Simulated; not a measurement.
# What a change does: single-point calculation on WSe2

System: WSe2 (slab, 6 atoms in the cell).
Method of run A: DFT PBE+D3(BJ), scalar-relativistic, plane waves, PAW, no spin polarisation.

Text and figures count atoms from 1; the logs count them from 0 in places.

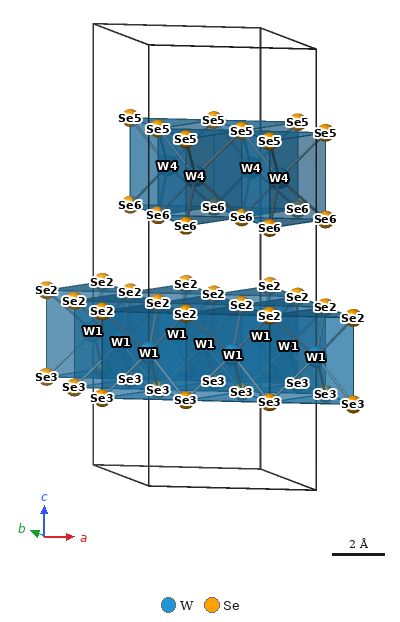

The structure as given in the input (polyhedral view of the 2 × 2 repeat of the cell, with the vacuum cut short, seen slightly off an axis; polyhedra are completed across the faces of the cell; atoms are numbered from 1 in the order of the input).

**The input, run A**
```yaml
crystal:
  lattice:
    - [3.28568884, 0.0, 0.0]
    - [-1.64284442, 2.8454900043, 0.0]
    - [0.0, 0.0, 24.2378253952]
  atoms:
    - { symbol: W, position: [0.0, 0.0, 0.2551572283] }
    - { symbol: Se, position: [0.3333333333, 0.6666666667, 0.3246542365] }
    - { symbol: Se, position: [0.3333333333, 0.6666666667, 0.1856602202] }
    - { symbol: W, position: [0.6666666667, 1.3333333333, 0.5348404337] }
    - { symbol: Se, position: [0.3333333333, 0.6666666667, 0.6043374418] }
    - { symbol: Se, position: [0.3333333333, 0.6666666667, 0.4653434256] }
basis:
  ecutwfc: 420
kpoints:
  mp_grid: { grid: [9, 9, 1] }
hamiltonian:
  xc: pbe
  dispersion: d3bj
scf:
  occupations: { method: gaussian, width: 0.05 }
output:
  forces: true
  eigenvalues: true
efield:
  axis: 3
  dipole_correction: true
  ramp_width: 0.04
```

Command:
```bash
dft run input.yaml --threads 1 --pin off --max-ram 3072MiB --backend cpu --events-out ev --progress --plain --runs-dir out
```

Hardware: 1 thread of Intel Xeon (Sapphire Rapids), 32 GiB of memory available, shared host.

**Output, shortened to warnings, some set-up lines, iterations and results (run A)**
```
Basis set: ecut = 420 eV, 4497 PW (Γ), exchange–correlation on 48×48×360 points (8 copies of the dense FFT grid, shifted against one another)
Symmetry: 6 space group operations
k-points: 12 of 81 (time reversal used)
Initial density: superposition of atomic densities (neutral atoms: chi_scale 0, normalization atom), corrected by the library's trained network
[...]
SCF iter   1: F=—  HF=-42651.533140 eV  |F-HF|=—  |Δ(HF+E_count)|=         —  Δρ=3.54e-3  dr2=6.32e-2  ethr=1.77e-3  p=0.000 e·Å  D=4.79e-7 V/Å  ΔV_dip=-0.00 eV  …
SCF iter   2: F=—  HF=-42651.537488 eV  |F-HF|=—  |Δ(HF+E_count)|=   4.35e-3  Δρ=2.20e-3  dr2=2.78e-2  ethr=6.87e-5  p=-0.000 e·Å  D=-9.96e-5 V/Å  ΔV_dip=0.00 eV  …
SCF iter   3: F=—  HF=-42651.537010 eV  |F-HF|=—  |Δ(HF+E_count)|=   4.78e-4  Δρ=1.45e-3  dr2=2.19e-3  ethr=3.02e-5  p=-0.000 e·Å  D=-1.65e-5 V/Å  ΔV_dip=0.00 eV  …
SCF iter   4: F=—  HF=-42651.539624 eV  |F-HF|=—  |Δ(HF+E_count)|=   2.61e-3  Δρ=3.05e-4  dr2=4.43e-4  ethr=2.38e-6  p=-0.000 e·Å  D=-1.03e-5 V/Å  ΔV_dip=0.00 eV  …
SCF iter   5: F=—  HF=-42651.539651 eV  |F-HF|=—  |Δ(HF+E_count)|=   2.75e-5  Δρ=8.37e-5  dr2=2.38e-5  ethr=4.81e-7  p=0.000 e·Å  D=8.24e-6 V/Å  ΔV_dip=-0.00 eV  …
SCF iter   6: F=—  HF=-42651.539543 eV  |F-HF|=—  |Δ(HF+E_count)|=   1.08e-4  Δρ=3.60e-5  dr2=6.00e-6  ethr=2.59e-8  p=-0.000 e·Å  D=-8.03e-6 V/Å  ΔV_dip=0.00 eV  …
SCF iter   7: F=—  HF=-42651.539546 eV  |F-HF|=—  |Δ(HF+E_count)|=   3.60e-6  Δρ=1.29e-5  dr2=8.68e-7  ethr=6.52e-9  p=0.000 e·Å  D=1.18e-5 V/Å  ΔV_dip=-0.00 eV  …
SCF iter   8: F=—  HF=-42651.539547 eV  |F-HF|=—  |Δ(HF+E_count)|=   8.29e-7  Δρ=6.74e-6  dr2=6.73e-7  ethr=9.44e-10  p=-0.000 e·Å  D=-5.77e-5 V/Å  ΔV_dip=0.00 eV  …
SCF iter   9: F=-42651.539547 eV  HF=-42651.539547 eV  |F-HF|=3.42e-10  |Δ(HF+E_count)|=   5.21e-8  Δρ=2.60e-6  dr2=2.79e-8  ethr=1.09e-10  p=0.000 e·Å  D=6.79e-6 V/Å  …
SCF 1 converged in 9 iterations: F = -42651.539547 eV  dr2 = 2.79e-8
SCF converged after 9 iterations
Free energy (F): -42651.539547 eV
Harris-Foulkes:  -42651.539547 eV  (|F-HF|=3.42e-10)
Internal energy: -42651.539547 eV  (E = F + TS)
E sigma→0 (E₀):  -42651.539547 eV
Fermi energy:    5.223137 eV
Dipole field:    D = -0.000093 V/Å  (p = -0.000117 e·Å, saw-weighted, corrected)
Work function:   Φ+ = 4.2959 eV   Φ− = 4.2936 eV
Levels:          The Fermi level and band energies are counted from a zero that moves with the ramp; work functions are not
--- Per-component energies (eV) ---
  E_band       = -2436.175374
  E_kinetic    = 1378.612562
  E_local      = -85649.126671  (includes V_loc(G=0)·N_el)
  E_nonlocal   = -2379.858578
  E_hartree    = 42231.545148
  E_xc         = -952.761394
  E_vxc        = -873.107942  (∫ρ·V_xc dr)
  E_paw        = -24771.013522  (= ΣΔE_a)
  E_vpaw       = 624.242844  (= ΣTr[D̂ρ^β])
  E_aug_tail   = -0.002500  (compensation charges beyond the density's cutoff)
  E_efield     = 0.000000  (sawtooth field / dipole correction)
  E_vefield    = 0.000000  (∫n·V_field dr)
  E_ewald      = 27493.404369
  E_disp       = -2.338962  (pairwise vdW)
  E_smearing   = -0.000000  (= −TS)
  E_closure    = 0.000000  (closes the sum)
  Σ components = -42651.539547   (vs F -42651.539547, Δ=0.00e0)
--- Forces (eV/Å), atoms counted from 1 ---
  atom   1  W      0.00000000     0.00000000    -0.00789137
  atom   2  Se    -0.00000000    -0.00000000    -0.13316547
  atom   3  Se     0.00000000    -0.00000000     0.00519200
  atom   4  W      0.00000000    -0.00000000     0.00794375
  atom   5  Se     0.00000000     0.00000000    -0.00520186
  atom   6  Se     0.00000000     0.00000000     0.13316212
  max |Σ_I F_I| component: 3.92e-5 eV/Å
```

The input of run B differs as follows (lines with − go, lines with + come):
```diff
-    - { symbol: W, position: [0.6666666667, 1.3333333333, 0.5348404337] }
-    - { symbol: Se, position: [0.3333333333, 0.6666666667, 0.6043374418] }
-    - { symbol: Se, position: [0.3333333333, 0.6666666667, 0.4653434256] }
+    - { symbol: W, position: [0.8333333333, 1.6666666667, 0.5348404337] }
+    - { symbol: Se, position: [0.5, 1.0, 0.6043374418] }
+    - { symbol: Se, position: [0.5, 1.0, 0.4653434256] }
```

Predict how the results change.

With the same functional and potentials, run B lies 7.0 meV per atom lower. The largest force goes from 0.133 to 0.052 eV/Å. The SCF takes 8 iterations against 9. The irreducible k-points go from 12 to 25. On the same kind of shared host run B took about 2.4 times as long.

**Output, shortened to warnings, some set-up lines, iterations and results (run B)**
```
Basis set: ecut = 420 eV, 4497 PW (Γ), exchange–correlation on 48×48×360 points (8 copies of the dense FFT grid, shifted against one another)
Symmetry: 2 space group operations
k-points: 25 of 81 (time reversal used)
Initial density: superposition of atomic densities (neutral atoms: chi_scale 0, normalization atom), corrected by the library's trained network
[...]
SCF iter   1: F=—  HF=-42651.574337 eV  |F-HF|=—  |Δ(HF+E_count)|=         —  Δρ=3.52e-3  dr2=5.53e-2  ethr=1.77e-3  p=0.000 e·Å  D=4.89e-7 V/Å  ΔV_dip=-0.00 eV  …
SCF iter   2: F=—  HF=-42651.578980 eV  |F-HF|=—  |Δ(HF+E_count)|=   4.64e-3  Δρ=2.16e-3  dr2=2.45e-2  ethr=6.01e-5  p=-0.000 e·Å  D=-1.68e-5 V/Å  ΔV_dip=0.00 eV  …
SCF iter   3: F=—  HF=-42651.578878 eV  |F-HF|=—  |Δ(HF+E_count)|=   1.02e-4  Δρ=1.43e-3  dr2=2.12e-3  ethr=2.66e-5  p=-0.000 e·Å  D=-1.16e-5 V/Å  ΔV_dip=0.00 eV  …
SCF iter   4: F=—  HF=-42651.581354 eV  |F-HF|=—  |Δ(HF+E_count)|=   2.48e-3  Δρ=2.92e-4  dr2=3.18e-4  ethr=2.31e-6  p=0.000 e·Å  D=5.84e-6 V/Å  ΔV_dip=-0.00 eV  …
SCF iter   5: F=—  HF=-42651.581398 eV  |F-HF|=—  |Δ(HF+E_count)|=   4.39e-5  Δρ=8.03e-5  dr2=2.08e-5  ethr=3.46e-7  p=0.000 e·Å  D=4.06e-7 V/Å  ΔV_dip=-0.00 eV  …
SCF iter   6: F=—  HF=-42651.581296 eV  |F-HF|=—  |Δ(HF+E_count)|=   1.02e-4  Δρ=3.35e-5  dr2=4.72e-6  ethr=2.26e-8  p=0.000 e·Å  D=5.42e-7 V/Å  ΔV_dip=-0.00 eV  …
SCF iter   7: F=—  HF=-42651.581299 eV  |F-HF|=—  |Δ(HF+E_count)|=   3.21e-6  Δρ=1.20e-5  dr2=6.70e-7  ethr=5.13e-9  p=-0.000 e·Å  D=-1.90e-6 V/Å  ΔV_dip=0.00 eV  …
SCF iter   8: F=-42651.581300 eV  HF=-42651.581300 eV  |F-HF|=3.40e-8  |Δ(HF+E_count)|=   6.22e-7  Δρ=4.31e-6  dr2=9.07e-8  ethr=1.09e-10  p=0.000 e·Å  D=5.60e-6 V/Å  …
SCF 1 converged in 8 iterations: F = -42651.581300 eV  dr2 = 9.07e-8
SCF converged after 8 iterations
Free energy (F): -42651.581300 eV
Harris-Foulkes:  -42651.581300 eV  (|F-HF|=3.40e-8)
Internal energy: -42651.581300 eV  (E = F + TS)
E sigma→0 (E₀):  -42651.581300 eV
Fermi energy:    5.222090 eV
Dipole field:    D = -0.000077 V/Å  (p = -0.000097 e·Å, saw-weighted, corrected)
Work function:   Φ+ = 4.2915 eV   Φ− = 4.2896 eV
Levels:          The Fermi level and band energies are counted from a zero that moves with the ramp; work functions are not
--- Per-component energies (eV) ---
  E_band       = -2436.534853
  E_kinetic    = 1378.420700
  E_local      = -85642.726555  (includes V_loc(G=0)·N_el)
  E_nonlocal   = -2379.846147
  E_hartree    = 42228.236775
  E_xc         = -952.664163
  E_vxc        = -872.983688  (∫ρ·V_xc dr)
  E_paw        = -24771.062247  (= ΣΔE_a)
  E_vpaw       = 624.163644  (= ΣTr[D̂ρ^β])
  E_aug_tail   = -0.002504  (compensation charges beyond the density's cutoff)
  E_efield     = 0.000000  (sawtooth field / dipole correction)
  E_vefield    = 0.000000  (∫n·V_field dr)
  E_ewald      = 27490.402917
  E_disp       = -2.340077  (pairwise vdW)
  E_smearing   = -0.000000  (= −TS)
  E_closure    = 0.000000  (closes the sum)
  Σ components = -42651.581300   (vs F -42651.581300, Δ=0.00e0)
--- Forces (eV/Å), atoms counted from 1 ---
  atom   1  W      0.00000000    -0.01575236     0.02237546
  atom   2  Se     0.00000000    -0.04283830    -0.02866230
  atom   3  Se     0.00000000    -0.00036416     0.00480860
  atom   4  W      0.00000000     0.01575317    -0.02232874
  atom   5  Se     0.00000000     0.00036359    -0.00489180
  atom   6  Se     0.00000000     0.04283797     0.02873014
  max |Σ_I F_I| component: 3.14e-5 eV/Å
```

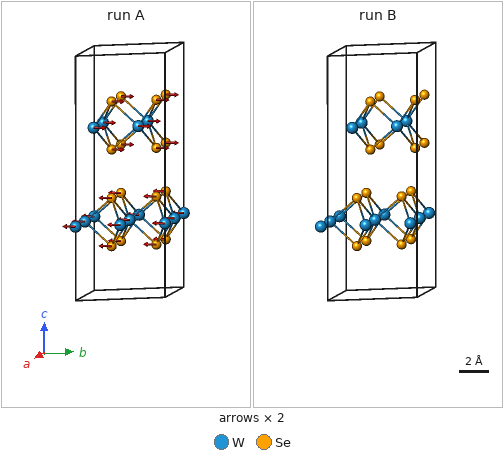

The two input geometries at one scale (ball-and-stick view of the 2 × 2 repeat of the cell, with the vacuum cut short, seen slightly off an axis). The red arrows on the first give the shifts of the atoms relative to the cell, magnified 2 times. The largest moves, 0.47 Å, are those of W and Se atoms. Largest moves by element: W 0.47 Å, Se 0.47 Å. The lattice vectors keep their values.

**The two runs side by side**

```csv
quantity,run A,run B
outcome,converged,converged
free energy per atom (eV),−7108.5899,−7108.5969
gap on the mesh (eV),1.53,1.53
work function (eV),4.30,4.29
largest force (eV/Å),0.133,0.052
SCF iterations,9,8
irreducible k-points,12,25
plane waves at Γ,4497,4497
wall time (shared host),13 s,31 s
```

For both runs: Spin–orbit coupling is left out, which matters for W.
